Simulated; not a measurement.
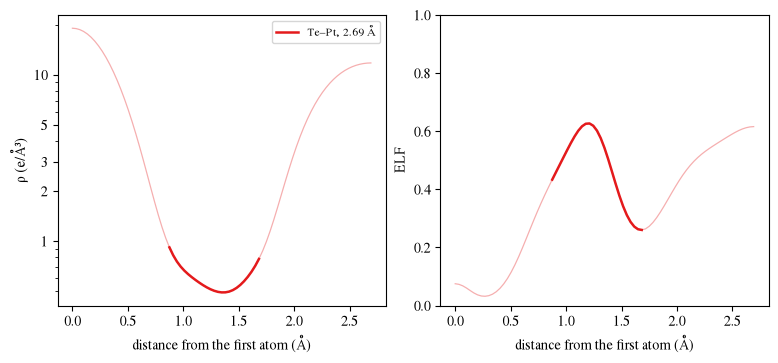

Te2Pt (slab). Valence pseudo-density and electron localisation function along straight lines between neighbouring atoms. Thin, pale parts lie inside the atomic spheres.

A point of a scan over the structure, not its minimum; PAW files of the earlier set (soft_1).

All numbers below come from an electronic-structure code, DFT PBE+D3(BJ), scalar-relativistic, plane waves, PAW.

Core electrons are frozen (PAW), and the valence fields are smoothed inside the atomic spheres.

Question: What can be read from the curves?

Answer: Te–Pt (2.69 Å): ρ at the midpoint is about 0.49 e/Å³; the ELF is about 0.55 at the midpoint.

Run time: the PBE+D3(BJ) single point behind this took 11 s of wall time on 2 threads of AMD EPYC 9R45 (Zen 5). Shared host; development build.
